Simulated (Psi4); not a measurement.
# Energy and gradient calculation of C4H10N2

- system: C4H10N2, multiplicity 3
- method: SVWN5/6-31G*, UKS (Psi4 1.11)

The geometry is that of the parent species in another charge or spin state. The geometry comes from this level: PBE0-D4/def2-TZVP.

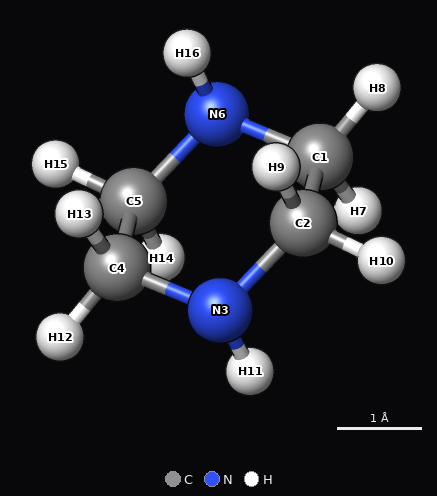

Fig. 1: The input geometry (ball-and-stick view, seen at a tilt; atoms are numbered from 1 in the order of the input).

Summary:

```csv
quantity,value
outcome,converged
total energy,−265.335422 hartree
basis functions,104
largest force,2.639 eV/Å
⟨S²⟩,2.001
dipole moment,0.00 D
hardware,"1 thread of AMD EPYC (Zen 3), 192 GiB of memory available, shared host"
wall time,83 s
peak memory,1.1 GiB
```

Notes:

Further notes kept with the run: positive occupied level.

Input (calc.inp):
```
memory 2200 mb

molecule mol {
  0 3
  C      1.420560     0.045230     0.077800
  C      0.646020    -1.267270     0.052710
  N     -0.645790    -1.156830    -0.606150
  C     -1.420560    -0.045230    -0.077800
  C     -0.646020     1.267270    -0.052710
  N      0.645790     1.156830     0.606150
  H      1.720620     0.305210    -0.946170
  H      2.340420    -0.055380     0.662320
  H      0.466610    -1.598590     1.084300
  H      1.227660    -2.054550    -0.436980
  H     -0.506760    -1.028140    -1.602550
  H     -2.340420     0.055380    -0.662320
  H     -1.720620    -0.305210     0.946170
  H     -0.466600     1.598590    -1.084300
  H     -1.227660     2.054550     0.436980
  H      0.506760     1.028140     1.602550
  symmetry c1
}

set {
  basis                6-31G*
  reference            uks
  puream               true
  e_convergence        1e-09
  d_convergence        1e-08
  scf_type             pk
  dft_radial_points    99
  dft_spherical_points 590
  maxiter              100
}

E, wfn = gradient('scf', dft_functional={"name": "SVWN5", "x_functionals": {"LDA_X": {}}, "c_functionals": {"LDA_C_VWN": {}}}, return_wfn=True)
```

Launched with:
```bash
psi4 calc.inp calc.out -n 1
```

The program's output:
```
Psi4 1.11 release

gradient() will perform analytic gradient computation.

   => Loading Basis Set <=

    Name: 6-31G*
    Role: ORBITAL
    Keyword: BASIS

         ---------------------------------------------------------
                                   SCF
                              UKS Reference
                        1 Threads,   2098 MiB Core
         ---------------------------------------------------------

  ==> Geometry <==

    Molecular point group: c1
    Full point group: C1

    Geometry (in Angstrom), charge = 0, multiplicity = 3:

       Center              X                  Y                   Z               Mass
    ------------   -----------------  -----------------  -----------------  -----------------
         C            1.420559882926     0.045230000000     0.077800000000    12.000000000000
         C            0.646019882926    -1.267270000000     0.052710000000    12.000000000000
         N           -0.645790117074    -1.156830000000    -0.606150000000    14.003074004430
         C           -1.420560117074    -0.045230000000    -0.077800000000    12.000000000000
         C           -0.646020117074     1.267270000000    -0.052710000000    12.000000000000
         N            0.645789882926     1.156830000000     0.606150000000    14.003074004430
         H            1.720619882926     0.305210000000    -0.946170000000     1.007825032230
         H            2.340419882926    -0.055380000000     0.662320000000     1.007825032230
         H            0.466609882926    -1.598590000000     1.084300000000     1.007825032230
         H            1.227659882926    -2.054550000000    -0.436980000000     1.007825032230
         H           -0.506760117074    -1.028140000000    -1.602550000000     1.007825032230
         H           -2.340420117074     0.055380000000    -0.662320000000     1.007825032230
         H           -1.720620117074    -0.305210000000     0.946170000000     1.007825032230
         H           -0.466600117074     1.598590000000    -1.084300000000     1.007825032230
         H           -1.227660117074     2.054550000000     0.436980000000     1.007825032230
         H            0.506759882926     1.028140000000     1.602550000000     1.007825032230

  Running in c1 symmetry.

  Rotational constants: A =      0.15850  B =      0.15182  C =      0.08816 [cm^-1]
  Rotational constants: A =   4751.69181  B =   4551.36828  C =   2642.92498 [MHz]
  Nuclear repulsion =  263.051881798466923

  Charge       = 0
  Multiplicity = 3
  Electrons    = 48
  Nalpha       = 25
  Nbeta        = 23

  ==> Algorithm <==

  SCF Algorithm Type is PK.
  DIIS enabled.
  MOM disabled.
  Fractional occupation disabled.
  Guess Type is SAD.
  Energy threshold   = 1.00e-09
  Density threshold  = 1.00e-08
  Integral threshold = 1.00e-12

  ==> Primary Basis <==

  Basis Set: 6-31G*
    Blend: 6-31G*
    Number of shells: 56
    Number of basis functions: 104
    Number of Cartesian functions: 110
    Spherical Harmonics?: true
    Max angular momentum: 2

  ==> DFT Potential <==

   => LibXC <=

    Version 7.1.2

   => Composite Functional: SVWN5 <=

    Slater exchange
    Vosko, Wilk & Nusair (VWN5)

    Deriv               =              1
    GGA                 =          FALSE
    Meta                =          FALSE

    Exchange Hybrid     =          FALSE
    MP2 Hybrid          =          FALSE

   => Exchange Functionals <=

    1.0000         XC_LDA_X

   => Correlation Functionals <=

    1.0000     XC_LDA_C_VWN

   => LibXC Density Thresholds  <==

    XC_LDA_C_VWN:  1.00E-15
    XC_LDA_X:  1.00E-15

   => Molecular Quadrature <=

    Radial Scheme          =       TREUTLER
    Pruning Scheme         =           NONE
    Nuclear Scheme         =       TREUTLER

    Blocking Scheme        =         OCTREE
    BS radius alpha        =              1
    Pruning alpha          =              1
    Radial Points          =             99
    Spherical Points       =            590
    Total Points           =         857774
    Total Blocks           =           5866
    Max Points             =            256
    Max Functions          =            103
    Weights Tolerance      =       1.00E-15

  ==> Integral Setup <==

  Using in-core PK algorithm.
   Calculation information:
      Number of atoms:                  16
      Number of AO shells:              56
      Number of primitives:            130
      Number of atomic orbitals:       110
      Number of basis functions:       104

      Integral cutoff                 1.00e-12
      Number of threads:                 1

  Performing in-core PK
  Using 29817060 doubles for integral storage.
  We computed 1228575 shell quartets total.
  Whereas there are 1274406 unique shell quartets.

  ==> DiskJK: Disk-Based J/K Matrices <==

    J tasked:                  Yes
    K tasked:                   No
    wK tasked:                  No
    Memory [MiB]:             1007
    Schwarz Cutoff:          1E-12

  Cached 100.0% of DFT collocation blocks in 0.553 [GiB].

  Minimum eigenvalue in the overlap matrix is 4.4930839427E-03.
  Reciprocal condition number of the overlap matrix is 7.5934505891E-04.
    Using symmetric orthogonalization.

  ==> Pre-Iterations <==

  SCF Guess: Superposition of Atomic Densities via on-the-fly atomic UHF (no occupation information).

   -------------------------
    Irrep   Nso     Nmo
   -------------------------
     A        104     104
   -------------------------
    Total     104     104
   -------------------------

  ==> Iterations <==

                        Total Energy        Delta E     RMS |[F,P]|

   @UKS iter SAD:  -265.27921897432907   -2.65279e+02   0.00000e+00
   @UKS iter   1:  -264.65785778835277    6.21361e-01   1.05097e-02 ADIIS/DIIS
   @UKS iter   2:  -263.60788759577014    1.04997e+00   1.72232e-02 ADIIS/DIIS
   @UKS iter   3:  -265.32966712255904   -1.72178e+00   1.01812e-03 ADIIS/DIIS
   @UKS iter   4:  -265.33427329251776   -4.60617e-03   4.73141e-04 ADIIS/DIIS
   @UKS iter   5:  -265.33535392562032   -1.08063e-03   1.08261e-04 ADIIS/DIIS
   @UKS iter   6:  -265.33536619848906   -1.22729e-05   9.75761e-05 DIIS
   @UKS iter   7:  -265.33517227797392    1.93921e-04   1.80221e-04 ADIIS/DIIS
   @UKS iter   8:  -265.33542104727780   -2.48769e-04   9.10174e-06 DIIS
   @UKS iter   9:  -265.33542166666223   -6.19384e-07   1.74818e-06 DIIS
   @UKS iter  10:  -265.33542168740053   -2.07383e-08   3.75420e-07 DIIS
   @UKS iter  11:  -265.33542168576253    1.63800e-09   5.18088e-07 DIIS
   @UKS iter  12:  -265.33542168849385   -2.73133e-09   1.55759e-07 DIIS
   @UKS iter  13:  -265.33542168875641   -2.62560e-10   9.82790e-09 DIIS
  Energy and wave function converged.

  ==> Post-Iterations <==

   Electrons on quadrature grid:
      Nalpha   =   25.0000156748 ; deviation = 1.567e-05
      Nbeta    =   23.0000031144 ; deviation = 3.114e-06
      Ntotal   =   48.0000187892 ; deviation = 1.879e-05

   @Spin Contamination Metric:   1.381529640E-03
   @S^2 Expected:                2.000000000E+00
   @S^2 Observed:                2.001381530E+00
   @S   Expected:                1.000000000E+00
   @S   Observed:                1.000000000E+00

    Orbital Energies [Eh]
    ---------------------

    Alpha Occupied:

       1A    -13.900431     2A    -13.900397     3A     -9.814196
       4A     -9.814182     5A     -9.814173     6A     -9.814132
       7A     -0.887799     8A     -0.835970     9A     -0.711700
      10A     -0.625361    11A     -0.598258    12A     -0.554931
      13A     -0.490267    14A     -0.438403    15A     -0.430463
      16A     -0.428209    17A     -0.428009    18A     -0.376610
      19A     -0.365175    20A     -0.323202    21A     -0.323088
      22A     -0.311373    23A     -0.275966    24A     -0.212797
      25A      0.026879

    Alpha Virtual:

      26A      0.041689    27A      0.080107    28A      0.085184
      29A      0.092969    30A      0.106641    31A      0.116855
      32A      0.117835    33A      0.125529    34A      0.131841
      35A      0.140459    36A      0.175446    37A      0.185809
      38A      0.195457    39A      0.217401    40A      0.219758
      41A      0.448004    42A      0.462598    43A      0.474762
      44A      0.475923    45A      0.509362    46A      0.510386
      47A      0.521541    48A      0.563499    49A      0.569190
      50A      0.583398    51A      0.668714    52A      0.698891
      53A      0.707325    54A      0.726010    55A      0.742319
      56A      0.768030    57A      0.769248    58A      0.786714
      59A      0.830068    60A      0.837578    61A      0.842197
      62A      0.866741    63A      0.880316    64A      0.881619
      65A      0.912110    66A      0.912309    67A      0.995591
      68A      1.000199    69A      1.159786    70A      1.286267
      71A      1.311438    72A      1.334575    73A      1.335166
      74A      1.368188    75A      1.375723    76A      1.458765
      77A      1.605919    78A      1.653126    79A      1.686567
      80A      1.808561    81A      1.850846    82A      1.885261
      83A      1.887048    84A      1.887220    85A      1.893844
      86A      1.963713    87A      1.968314    88A      1.988404
      89A      2.044234    90A      2.074707    91A      2.133058
      92A      2.184283    93A      2.268693    94A      2.274006
      95A      2.281232    96A      2.300254    97A      2.352375
      98A      2.372530    99A      2.565024   100A      2.569954
     101A      2.571440   102A      2.647026   103A      2.661139
     104A      2.704872

    Beta Occupied:

       1A    -13.890066     2A    -13.890033     3A     -9.812073
       4A     -9.812060     5A     -9.812055     6A     -9.812014
       7A     -0.875525     8A     -0.821226     9A     -0.703874
      10A     -0.611923    11A     -0.591580    12A     -0.545666
      13A     -0.480649    14A     -0.424108    15A     -0.422669
      16A     -0.422241    17A     -0.416969    18A     -0.366800
      19A     -0.357386    20A     -0.318314    21A     -0.315186
      22A     -0.304778    23A     -0.244573

    Beta Virtual:

      24A     -0.183441    25A      0.045248    26A      0.059225
      27A      0.091015    28A      0.095186    29A      0.102176
      30A      0.119697    31A      0.124998    32A      0.125204
      33A      0.134199    34A      0.147307    35A      0.150396
      36A      0.183520    37A      0.195096    38A      0.204590
      39A      0.228868    40A      0.229064    41A      0.455109
      42A      0.473079    43A      0.482474    44A      0.483944
      45A      0.517375    46A      0.521016    47A      0.530045
      48A      0.574841    49A      0.577279    50A      0.596104
      51A      0.684130    52A      0.711009    53A      0.717322
      54A      0.734166    55A      0.755846    56A      0.775079
      57A      0.777143    58A      0.795227    59A      0.841716
      60A      0.849155    61A      0.855437    62A      0.875744
      63A      0.888564    64A      0.899553    65A      0.919564
      66A      0.920667    67A      1.005626    68A      1.016095
      69A      1.169481    70A      1.296163    71A      1.324008
      72A      1.341766    73A      1.343381    74A      1.383814
      75A      1.389877    76A      1.469960    77A      1.618468
      78A      1.661081    79A      1.697057    80A      1.818185
      81A      1.860851    82A      1.893358    83A      1.894585
      84A      1.895678    85A      1.910194    86A      1.974725
      87A      1.979329    88A      1.998800    89A      2.051836
      90A      2.088672    91A      2.148452    92A      2.190017
      93A      2.278441    94A      2.282266    95A      2.292770
      96A      2.307850    97A      2.366436    98A      2.387098
      99A      2.576441   100A      2.581733   101A      2.582710
     102A      2.660606   103A      2.675136   104A      2.717965

    Final Occupation by Irrep:
              A
    DOCC [    23 ]
    SOCC [     2 ]
    NA   [    25 ]
    NB   [    23 ]

  @UKS Final Energy:  -265.33542168875641

   => Energetics <=

    Nuclear Repulsion Energy =            263.0518817984669226
    One-Electron Energy =                -880.6841056580085478
    Two-Electron Energy =                 389.1233445851453894
    DFT Exchange-Correlation Energy =     -36.8265424143601123
    Empirical Dispersion Energy =           0.0000000000000000
    VV10 Nonlocal Energy =                  0.0000000000000000
    Total Energy =                       -265.3354216887564121

  UHF NO Occupations:
  HONO-2 :   23  A 1.9996763
  HONO-1 :   24  A 1.0000000
  HONO-0 :   25  A 1.0000000
  LUNO+0 :   26  A 0.0003237
  LUNO+1 :   27  A 0.0000572
  LUNO+2 :   28  A 0.0000558
  LUNO+3 :   29  A 0.0000488

Computation Completed

Properties will be evaluated at   0.000000,   0.000000,   0.000000 [a0]

Properties computed using the SCF density matrix

 Multipole Moments:

 ------------------------------------------------------------------------------------
     Multipole            Electronic (a.u.)      Nuclear  (a.u.)        Total (a.u.)
 ------------------------------------------------------------------------------------

 L = 1.  Multiply by 2.5417464519 to convert [e a0] to [Debye]
 Dipole X            :         -0.0000099            0.0000083           -0.0000016
 Dipole Y            :         -0.0000034           -0.0000000           -0.0000034
 Dipole Z            :          0.0000030            0.0000000            0.0000030
 Magnitude           :                                                    0.0000048

 ------------------------------------------------------------------------------------

	total time  =         65 seconds =       1.08 minutes

         ------------------------------------------------------------
                                   SCF GRAD
         ------------------------------------------------------------

  ==> Geometry <==

    Molecular point group: c1
    Full point group: C1

    Geometry (in Angstrom), charge = 0, multiplicity = 3:

       Center              X                  Y                   Z               Mass
    ------------   -----------------  -----------------  -----------------  -----------------
         C            1.420559882926     0.045230000000     0.077800000000    12.000000000000
         C            0.646019882926    -1.267270000000     0.052710000000    12.000000000000
         N           -0.645790117074    -1.156830000000    -0.606150000000    14.003074004430
         C           -1.420560117074    -0.045230000000    -0.077800000000    12.000000000000
         C           -0.646020117074     1.267270000000    -0.052710000000    12.000000000000
         N            0.645789882926     1.156830000000     0.606150000000    14.003074004430
         H            1.720619882926     0.305210000000    -0.946170000000     1.007825032230
         H            2.340419882926    -0.055380000000     0.662320000000     1.007825032230
         H            0.466609882926    -1.598590000000     1.084300000000     1.007825032230
         H            1.227659882926    -2.054550000000    -0.436980000000     1.007825032230
         H           -0.506760117074    -1.028140000000    -1.602550000000     1.007825032230
         H           -2.340420117074     0.055380000000    -0.662320000000     1.007825032230
         H           -1.720620117074    -0.305210000000     0.946170000000     1.007825032230
         H           -0.466600117074     1.598590000000    -1.084300000000     1.007825032230
         H           -1.227660117074     2.054550000000     0.436980000000     1.007825032230
         H            0.506759882926     1.028140000000     1.602550000000     1.007825032230

  Nuclear repulsion =  263.051881798466923

  ==> Basis Set <==

  Basis Set: 6-31G*
    Blend: 6-31G*
    Number of shells: 56
    Number of basis functions: 104
    Number of Cartesian functions: 110
    Spherical Harmonics?: true
    Max angular momentum: 2

  ==> DirectJKGrad: Integral-Direct SCF Gradients <==

    Gradient:                    1
    J tasked:                  Yes
    K tasked:                   No
    wK tasked:                  No
    Integrals threads:           1
    Schwarz Cutoff:          1E-12

  ==> DFT Potential <==

   => LibXC <=

    Version 7.1.2

   => Composite Functional: SVWN5 <=

    Slater exchange
    Vosko, Wilk & Nusair (VWN5)

    Deriv               =              1
    GGA                 =          FALSE
    Meta                =          FALSE

    Exchange Hybrid     =          FALSE
    MP2 Hybrid          =          FALSE

   => Exchange Functionals <=

    1.0000         XC_LDA_X

   => Correlation Functionals <=

    1.0000     XC_LDA_C_VWN

   => LibXC Density Thresholds  <==

    XC_LDA_C_VWN:  1.00E-15
    XC_LDA_X:  1.00E-15

   => Molecular Quadrature <=

    Radial Scheme          =       TREUTLER
    Pruning Scheme         =           NONE
    Nuclear Scheme         =       TREUTLER

    Blocking Scheme        =         OCTREE
    BS radius alpha        =              1
    Pruning alpha          =              1
    Radial Points          =             99
    Spherical Points       =            590
    Total Points           =         857774
    Total Blocks           =           5866
    Max Points             =            256
    Max Functions          =            103
    Weights Tolerance      =       1.00E-15

  -Total Gradient:
     Atom            X                  Y                   Z
    ------   -----------------  -----------------  -----------------
       1        0.003940196664    -0.031299792732     0.009281921051
       2        0.030094863411     0.011171153411    -0.007135544624
       3       -0.010366064705    -0.022341000004    -0.045018720169
       4       -0.003940263541     0.031299823453    -0.009281740042
       5       -0.030095547226    -0.011171379814     0.007136318749
       6        0.010365855150     0.022340987050     0.045017980172
       7        0.001395953917     0.001732040464     0.006409036510
       8       -0.010668721408     0.003718183797    -0.017566449019
       9       -0.000248532835    -0.002410315785    -0.006337010120
      10       -0.009984699366     0.008496241818     0.016264434824
      11       -0.001526125829     0.001263478904     0.036004544332
      12        0.010668722001    -0.003718186974     0.017566468608
      13       -0.001395934348    -0.001732144736    -0.006408958308
      14        0.000249605231     0.002410666790     0.006336372461
      15        0.009984632106    -0.008496312252    -0.016264146245
      16        0.001526060822    -0.001263443351    -0.036004508179

	total time  =         16 seconds =       0.27 minutes

    Psi4 run time: 0:01:20.63
```
